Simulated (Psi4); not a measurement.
**Geometry relaxation, with input and output: CaH**

The run: geometry relaxation of CaH, multiplicity 2, SMILES [CaH]. Method and program: MP2/def2-SVP, UHF (Psi4 1.11).

The geometry comes from this level: PBE0-D4/def2-TZVP.

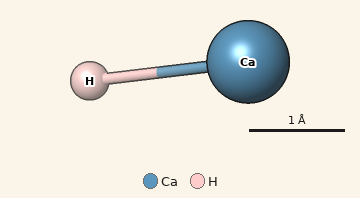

The structure as given in the input (ball-and-stick view, seen at a tilt). Sticks mark near contacts. Bond lengths as drawn: Ca–H 1.99 Å.

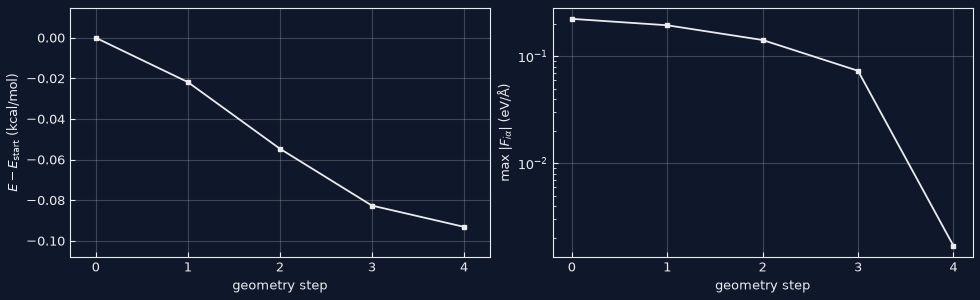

Progress of the relaxation, step by step (steps are counted from 0).

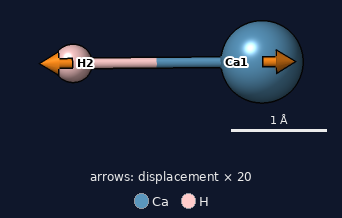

The starting structure with the displacements as orange arrows, magnified 20 times (ball-and-stick view, seen at a tilt). The two geometries are laid on each other by the best rigid fit. The largest moves after the best rigid fit, 0.018 Å, are those of Ca1 and H2. By element the largest moves are Ca 0.018 Å, H 0.018 Å. Among the contacts that change: Ca1–H2 1.990 → 2.027 Å. After 4 geometry steps the energy has fallen by 0.09 kcal/mol. Largest force component: 0.22 eV/Å at the start, 0.0017 eV/Å at the end. (Atoms are counted from 1 in the order of the input.)

The input and output of the run follow.

### Input (run_ase.py)
```python
import numpy as np
from ase.calculators.psi4 import Psi4
from ase.io import read
from ase.optimize import FIRE

atoms = read('cah.xyz')
calc = Psi4(atoms=atoms, method='mp2', basis='def2-SVP', memory='1600MB', num_threads=1, charge=0, multiplicity=2, label='calc', reference='uhf')
calc.psi4.set_options({'num_frozen_docc': 5})
atoms.calc = calc

opt = FIRE(atoms)
done = opt.run(fmax=0.01, steps=40)
print('converged:', done)
for s, p in zip(atoms.symbols, atoms.positions):
    print(f'{s:2s} {p[0]:12.6f} {p[1]:12.6f} {p[2]:12.6f}')
```

### File cah.xyz
```
2
CaH
Ca     0.000000     0.000000     0.020040
H      0.000000     0.000000     2.009840
```

Command:
```bash
python run_ase.py
```

### Log
```
gradient() will perform analytic gradient computation.
    For method 'MP2', SCF Algorithm Type (re)set to DISK_DF.

   => Loading Basis Set <=

    Name: DEF2-SVP
    Role: ORBITAL
    Keyword: BASIS

         ---------------------------------------------------------
                                   SCF
                              UHF Reference
                        1 Threads,   1525 MiB Core
         ---------------------------------------------------------

  ==> Geometry <==

    Molecular point group: c1
    Full point group: C_inf_v

    Geometry (in Angstrom), charge = 0, multiplicity = 2:

       Center              X                  Y                   Z               Mass
    ------------   -----------------  -----------------  -----------------  -----------------
         CA          -0.000000000001    -0.000000000000    -0.049854702616    39.962590863000
         H            0.000000000039     0.000000000001     1.976854135910     1.007825032230

  Running in c1 symmetry.

  Rotational constants: A = ************  B =      4.17489  C =      4.17489 [cm^-1]
  Rotational constants: A = ************  B = 125160.14889  C = 125160.14889 [MHz]
  Nuclear repulsion =    5.222034863724190

  Charge       = 0
  Multiplicity = 2
  Electrons    = 21
  Nalpha       = 11
  Nbeta        = 10

  ==> Algorithm <==

  SCF Algorithm Type is DISK_DF.
  DIIS enabled.
  MOM disabled.
  Fractional occupation disabled.
  Guess Type is SAD.
  Energy threshold   = 1.00e-10
  Density threshold  = 1.00e-10
  Integral threshold = 1.00e-12

  ==> Primary Basis <==

  Basis Set: DEF2-SVP
    Blend: DEF2-SVP
    Number of shells: 13
    Number of basis functions: 29
    Number of Cartesian functions: 31
    Spherical Harmonics?: true
    Max angular momentum: 2

   => Loading Basis Set <=

    Name: (DEF2-SVP AUX)
    Role: JKFIT
    Keyword: DF_BASIS_SCF

  ==> Integral Setup <==

  ==> DiskDFJK: Density-Fitted J/K Matrices <==

    J tasked:                  Yes
    K tasked:                  Yes
    wK tasked:                  No
    Integrals threads:           1
    Memory [MiB]:             1144
    Algorithm:                Core
    Integral Cache:           SAVE
    Schwarz Cutoff:          1E-12
    Fitting Condition:       1E-10

   => Auxiliary Basis Set <=

  Basis Set: (DEF2-SVP AUX)
    Blend: DEF2-UNIVERSAL-JKFIT
    Number of shells: 50
    Number of basis functions: 178
    Number of Cartesian functions: 223
    Spherical Harmonics?: true
    Max angular momentum: 4

  Minimum eigenvalue in the overlap matrix is 3.9258056460E-02.
  Reciprocal condition number of the overlap matrix is 1.3582079539E-02.
    Using symmetric orthogonalization.

  ==> Pre-Iterations <==

  SCF Guess: Superposition of Atomic Densities via on-the-fly atomic UHF (no occupation information).

   -------------------------
    Irrep   Nso     Nmo
   -------------------------
     A         29      29
   -------------------------
    Total      29      29
   -------------------------

  ==> Iterations <==

                           Total Energy        Delta E     RMS |[F,P]|

   @DF-UHF iter SAD:  -676.72449938465707   -6.76724e+02   0.00000e+00
   @DF-UHF iter   1:  -677.17648161070372   -4.51982e-01   4.62522e-03 DIIS/ADIIS
   @DF-UHF iter   2:  -677.20595992364542   -2.94783e-02   1.32489e-03 DIIS/ADIIS
   @DF-UHF iter   3:  -677.20862821464641   -2.66829e-03   4.96471e-04 DIIS/ADIIS
   @DF-UHF iter   4:  -677.20967976734266   -1.05155e-03   2.68267e-04 DIIS/ADIIS
   @DF-UHF iter   5:  -677.21005905041739   -3.79283e-04   1.18212e-04 DIIS/ADIIS
   @DF-UHF iter   6:  -677.21014595801739   -8.69076e-05   4.03509e-05 DIIS
   @DF-UHF iter   7:  -677.21015586258193   -9.90456e-06   6.76089e-06 DIIS
   @DF-UHF iter   8:  -677.21015603418459   -1.71603e-07   1.34489e-06 DIIS
   @DF-UHF iter   9:  -677.21015603754063   -3.35604e-09   4.85053e-07 DIIS
   @DF-UHF iter  10:  -677.21015603834906   -8.08427e-10   2.47801e-07 DIIS
   @DF-UHF iter  11:  -677.21015603869694   -3.47882e-10   5.68695e-08 DIIS
   @DF-UHF iter  12:  -677.21015603871365   -1.67120e-11   2.03249e-08 DIIS
   @DF-UHF iter  13:  -677.21015603871547   -1.81899e-12   5.54531e-09 DIIS
   @DF-UHF iter  14:  -677.21015603871570   -2.27374e-13   2.40033e-09 DIIS
   @DF-UHF iter  15:  -677.21015603871581   -1.13687e-13   9.03149e-10 DIIS
   @DF-UHF iter  16:  -677.21015603871592   -1.13687e-13   2.92207e-10 DIIS
   @DF-UHF iter  17:  -677.21015603871604   -1.13687e-13   8.07829e-11 DIIS
  Energy and wave function converged.

  ==> Post-Iterations <==

   @Spin Contamination Metric:   4.607763924E-03
   @S^2 Expected:                7.500000000E-01
   @S^2 Observed:                7.546077639E-01
   @S   Expected:                5.000000000E-01
   @S   Observed:                5.000000000E-01

    Orbital Energies [Eh]
    ---------------------

    Alpha Occupied:

       1A   -149.327263     2A    -16.793654     3A    -13.604759
       4A    -13.604431     5A    -13.604431     6A     -2.226327
       7A     -1.326718     8A     -1.326718     9A     -1.322686
      10A     -0.342760    11A     -0.202344

    Alpha Virtual:

      12A      0.066545    13A      0.066545    14A      0.070660
      15A      0.096205    16A      0.117662    17A      0.117662
      18A      0.135361    19A      0.135361    20A      0.331686
      21A      0.348917    22A      0.351924    23A      0.351924
      24A      0.364117    25A      0.364117    26A      0.847641
      27A      1.819937    28A      1.819937    29A      1.944647

    Beta Occupied:

       1A   -149.325573     2A    -16.791045     3A    -13.603509
       4A    -13.603509     5A    -13.602185     6A     -2.218628
       7A     -1.324014     8A     -1.324014     9A     -1.313495
      10A     -0.311870

    Beta Virtual:

      11A      0.016859    12A      0.107475    13A      0.116377
      14A      0.116377    15A      0.134245    16A      0.134245
      17A      0.135974    18A      0.144079    19A      0.144079
      20A      0.344531    21A      0.356029    22A      0.356029
      23A      0.357802    24A      0.369053    25A      0.369053
      26A      0.868365    27A      1.834237    28A      1.834237
      29A      1.957753

    Final Occupation by Irrep:
              A
    DOCC [    10 ]
    SOCC [     1 ]
    NA   [    11 ]
    NB   [    10 ]

  @DF-UHF Final Energy:  -677.21015603871604

   => Energetics <=

    Nuclear Repulsion Energy =              5.2220348637241898
    One-Electron Energy =                -937.7644512112494795
    Two-Electron Energy =                 255.3322603088093103
    Total Energy =                       -677.2101560387160362

  UHF NO Occupations:
  HONO-2 :    9  A 1.9999662
  HONO-1 :   10  A 1.9977897
  HONO-0 :   11  A 1.0000000
  LUNO+0 :   12  A 0.0022103
  LUNO+1 :   13  A 0.0000338
  LUNO+2 :   14  A 0.0000338
  LUNO+3 :   15  A 0.0000279

Computation Completed

Properties will be evaluated at   0.000000,   0.000000,   0.000000 [a0]

Properties computed using the SCF density matrix

 Multipole Moments:

 ------------------------------------------------------------------------------------
     Multipole            Electronic (a.u.)      Nuclear  (a.u.)        Total (a.u.)
 ------------------------------------------------------------------------------------

 L = 1.  Multiply by 2.5417464519 to convert [e a0] to [Debye]
 Dipole X            :          0.0000000            0.0000000            0.0000000
 Dipole Y            :         -0.0000000            0.0000000           -0.0000000
 Dipole Z            :         -3.1242880            1.8514782           -1.2728098
 Magnitude           :                                                    1.2728098

 ------------------------------------------------------------------------------------

	total time  =          1 seconds =       0.02 minutes
  Constructing Basis Sets for DFOCC...

   => Loading Basis Set <=

    Name: (DEF2-SVP AUX)
    Role: JKFIT
    Keyword: DF_BASIS_SCF

   => Loading Basis Set <=

    Name: (DEF2-SVP AUX)
    Role: RIFIT
    Keyword: DF_BASIS_CC

  Module DFOCC Options:
  ----------------------------------------------------------------------------
  ACTIVE                        => (empty)
  BASIS_RELATIVISTIC            => (empty)
  BENCH                         => (empty)
  CC_DIIS_MAX_VECS              => (empty)
  CC_DIIS_MIN_VECS              => (empty)
  CC_LAMBDA                     => (empty)
  CC_MAXITER                    => (empty)
  CC_TYPE                       => (empty)
  CHOLESKY                      => (empty)
  CHOLESKY_TOLERANCE            => (empty)
  CI_TYPE                       => (empty)
  COMPUT_S2                     => (empty)
  CUBEPROP_BASIS_FUNCTIONS      => (empty)
  CUBEPROP_FILEPATH             => (empty)
  CUBEPROP_ISOCONTOUR_THRESHOLD => (empty)
  CUBEPROP_ORBITALS             => (empty)
  CUBEPROP_TASKS                => (empty)
  CUBIC_BASIS_TOLERANCE         => (empty)
  CUBIC_BLOCK_MAX_POINTS        => (empty)
  CUBIC_GRID_OVERAGE            => (empty)
  CUBIC_GRID_SPACING            => (empty)
  CUTOFF                        => (empty)
  DDX                           => (empty)
  DEBUG                         => (empty)
  DERTYPE                       => FIRST           !
  DF_BASIS_CC                   => (empty)
  DIE_IF_NOT_CONVERGED          => (empty)
  DKH_ORDER                     => (empty)
  DOCC                          => (empty)
  DO_DIIS                       => (empty)
  DO_LEVEL_SHIFT                => (empty)
  DO_SCS                        => FALSE           !
  DO_SOS                        => FALSE           !
  E3_SCALE                      => (empty)
  EKT_IP                        => (empty)
  EXTERNAL_POTENTIAL_SYMMETRY   => (empty)
  E_CONVERGENCE                 => 1e-08           !
  FREEZE_CORE                   => (empty)
  FREEZE_CORE_POLICY            => (empty)
  FROZEN_DOCC                   => (empty)
  FROZEN_UOCC                   => (empty)
  HESS_TYPE                     => (empty)
  INTEGRAL_CUTOFF               => (empty)
  INTEGRAL_PACKAGE              => (empty)
  LEVEL_SHIFT                   => (empty)
  LINEQ_SOLVER                  => (empty)
  LITERAL_CFOUR                 => (empty)
  LS_THC_BASIS_TOLERANCE        => (empty)
  LS_THC_DF                     => (empty)
  LS_THC_PRUNING_SCHEME         => (empty)
  LS_THC_RADIAL_POINTS          => (empty)
  LS_THC_SPHERICAL_POINTS       => (empty)
  LS_THC_S_EPSILON              => (empty)
  LS_THC_WEIGHTS_TOLERANCE      => (empty)
  MAT_NUM_COLUMN_PRINT          => (empty)
  MAX_MOGRAD_CONVERGENCE        => (empty)
  MAX_RADIAL_MOMENT             => (empty)
  MBIS_D_CONVERGENCE            => (empty)
  MBIS_MAXITER                  => (empty)
  MBIS_PRUNING_SCHEME           => (empty)
  MBIS_RADIAL_POINTS            => (empty)
  MBIS_SPHERICAL_POINTS         => (empty)
  MOLDEN_WITH_VIRTUAL           => (empty)
  MOLDEN_WRITE                  => (empty)
  MO_DIIS_NUM_VECS              => (empty)
  MO_MAXITER                    => (empty)
  MO_STEP_MAX                   => (empty)
  MP2_AMP_TYPE                  => (empty)
  MP2_OS_SCALE                  => (empty)
  MP2_SOS_SCALE                 => (empty)
  MP2_SOS_SCALE2                => (empty)
  MP2_SS_SCALE                  => (empty)
  MP2_TYPE                      => (empty)
  MP_TYPE                       => (empty)
  NAT_ORBS                      => FALSE           !
  NUM_FROZEN_DOCC               => 5               !
  NUM_FROZEN_UOCC               => (empty)
  NUM_GPUS                      => (empty)
  OCC_ORBS_PRINT                => (empty)
  OEPROP                        => (empty)
  OO_SCALE                      => (empty)
  OPT_METHOD                    => (empty)
  ORBITAL_OPTIMIZER_PACKAGE     => (empty)
  ORB_OPT                       => FALSE           !
  ORB_RESP_SOLVER               => (empty)
  ORTH_TYPE                     => (empty)
  PARENT_SYMMETRY               => (empty)
  PCG_BETA_TYPE                 => (empty)
  PCG_CONVERGENCE               => (empty)
  PCG_MAXITER                   => (empty)
  PCM                           => (empty)
  PE                            => (empty)
  PPL_TYPE                      => (empty)
  PRINT                         => (empty)
  PRINT_NOONS                   => (empty)
  PROPERTIES                    => (empty)
  PROPERTIES_ORIGIN             => (empty)
  PUREAM                        => (empty)
  QCHF                          => (empty)
  QC_MODULE                     => (empty)
  RAS1                          => (empty)
  RAS2                          => (empty)
  RAS3                          => (empty)
  RAS4                          => (empty)
  READ_SCF_3INDEX               => (empty)
  REGULARIZATION                => (empty)
  REG_PARAM                     => (empty)
  RELATIVISTIC                  => (empty)
  REMP_A                        => (empty)
  RESTRICTED_DOCC               => (empty)
  RESTRICTED_UOCC               => (empty)
  RMS_MOGRAD_CONVERGENCE        => (empty)
  R_CONVERGENCE                 => (empty)
  SCF_TYPE                      => DISK_DF         !
  SCREENING                     => (empty)
  SCS_TYPE                      => (empty)
  SOCC                          => (empty)
  SOS_TYPE                      => (empty)
  TRIPLES_IABC_TYPE             => (empty)
  WFN                           => (empty)
  WFN_TYPE                      => DF-OMP2         !
  WRITER_FILE_LABEL             => (empty)
  ZORA_BASIS_TOLERANCE          => (empty)
  ZORA_NR_DEBUG                 => (empty)
  ZORA_PRUNING_SCHEME           => (empty)
  ZORA_RADIAL_POINTS            => (empty)
  ZORA_SPHERICAL_POINTS         => (empty)

	Warning: cc_lambda option is changed to TRUE
	For this residual convergence, default PCG convergence is:     1.00e-07
	For this energy convergence, default residual convergence is:     3.16e-07

 ==============================================================================
 ==============================================================================
 ==============================================================================

                       DF-MP2

 ==============================================================================
 ==============================================================================
 ==============================================================================

	MO spaces...

	 FC   AOCC   BOCC  AVIR   BVIR   FV
	------------------------------------------
	  5     6     5    18     19     0
	Reading DF integrals from disk ...
	Number of basis functions in the DF-HF basis: 178
	Number of basis functions in the DF-CC basis:  90

	Minimum required memory for amplitudes:      0.27 MB

	Computing DF-MP2 energy using SCF MOs (Canonical DF-MP2)...
	=======================================================================
	Nuclear Repulsion Energy (a.u.)    :     5.22203486372419
	DF-HF Energy (a.u.)                :  -677.21015603871604
	REF Energy (a.u.)                  :  -677.21015603871604
	Alpha-Alpha Contribution (a.u.)    :    -0.01712764895000
	Alpha-Beta Contribution (a.u.)     :    -0.08676664169084
	Beta-Beta Contribution (a.u.)      :    -0.01449750678973
	Scaled_SS Correlation Energy (a.u.):    -0.01054171857991
	Scaled_OS Correlation Energy (a.u.):    -0.10411997002900
	DF-SCS-MP2 Total Energy (a.u.)     :  -677.32481772732501
	DF-SOS-MP2 Total Energy (a.u.)     :  -677.32295267291408
	DF-SCS(N)-MP2 Total Energy (a.u.)  :  -677.26581631281795
	DF-MP2 Correlation Energy (a.u.)   :    -0.11839179743057
	DF-MP2 Total Energy (a.u.)         :  -677.32854783614664
	=======================================================================

	Computing unrelaxed response density matrices...

	Forming independent-pairs...
	Number of alpha independent-pairs:198
	Number of beta independent-pairs :190
	Computing the generalized Fock matrix (GFM)...
	Computing the orbital gradient...
	Forming effective orbital gradient...
	Solving orbital Z-vector equations...

	            PCG Solver
	   ------------------------------
	Iter     RMS Z Vector        RMS Residual
	----    ---------------    ---------------
	  1         1.45e-03         2.50e-04
	  2         5.81e-04         1.65e-04
	  3         1.26e-04         5.77e-05
	  4         3.66e-05         1.15e-05
	  5         1.26e-05         3.89e-06
	  6         7.31e-06         1.65e-06
	  7         2.52e-06         5.88e-07
	  8         4.11e-07         1.33e-07
	  9         1.08e-07         2.30e-08
	 10         1.79e-08         4.75e-09

	Computing the relaxed PDMs and GFM...

	total time  =          0 seconds =       0.00 minutes

	Forming Gamma^tilde...
	Backtransforming OPDM, TPDM, and GFM to the AO basis...

	total time  =          0 seconds =       0.00 minutes
    Molecular point group: c1
    Full point group: C_inf_v

    Geometry (in Bohr), charge = 0, multiplicity = 2:

       Center              X                  Y                   Z
    ------------   -----------------  -----------------  -----------------
         CA          -0.000000000002    -0.000000000000    -0.094211734010
         H            0.000000000075     0.000000000001     3.735712906848

  -Total gradient:
     Atom            X                  Y                   Z
    ------   -----------------  -----------------  -----------------
       1       -0.000000000002     0.000000000000    -0.000033022208
       2        0.000000000002    -0.000000000000     0.000033022208
```

### Standard output
```
Step     Time          Energy          fmax
FIRE:    0 09:03:13   -18431.044544        0.224845
FIRE:    1 09:03:16   -18431.045490        0.195807
FIRE:    2 09:03:18   -18431.046912        0.142577
FIRE:    3 09:03:21   -18431.048127        0.073489
FIRE:    4 09:03:23   -18431.048580        0.001698
converged: True
Ca    -0.000000    -0.000000     0.001586
H      0.000000     0.000000     2.028294
```

### Trajectory as extended XYZ (Å, eV, eV/Å), 5 frames, from step=0 to step=4
```
2
Properties=species:S:1:pos:R:3:forces:R:3 step=0 energy=-18431.04469
Ca    0.0000    0.0000    0.0200    0.0000   0.0000  -0.2248
H     0.0000    0.0000    2.0098    0.0000   0.0000   0.2248
2
Properties=species:S:1:pos:R:3:forces:R:3 step=1 energy=-18431.04564
Ca    0.0000    0.0000    0.0199    0.0000   0.0000  -0.1958
H     0.0000    0.0000    2.0142    0.0000   0.0000   0.1958
2
Properties=species:S:1:pos:R:3:forces:R:3 step=2 energy=-18431.04706
Ca    0.0000    0.0000    0.0197    0.0000   0.0000  -0.1426
H     0.0000    0.0000    2.0224    0.0000   0.0000   0.1426
2
Properties=species:S:1:pos:R:3:forces:R:3 step=3 energy=-18431.04828
Ca    0.0000    0.0000    0.0194    0.0000   0.0000  -0.0735
H     0.0000    0.0000    2.0334    0.0000   0.0000   0.0735
2
Properties=species:S:1:pos:R:3:forces:R:3 step=4 energy=-18431.04873
Ca    0.0000    0.0000    0.0191    0.0000   0.0000   0.0017
H     0.0000    0.0000    2.0458    0.0000   0.0000  -0.0017
```

### Summary

```csv
quantity,value
outcome,converged
total energy,−677.328548 hartree
SCF energy,−677.210156 hartree
MP2 energy,−677.328548 hartree
correlation energy,−0.118392 hartree
basis functions,29
⟨S²⟩,0.755
hardware,"1 thread of Intel Xeon @ 2.50GHz (Skylake/Cascade Lake), 12 GiB of memory available, shared host"
wall time,16 s
peak memory,0.62 GiB
```
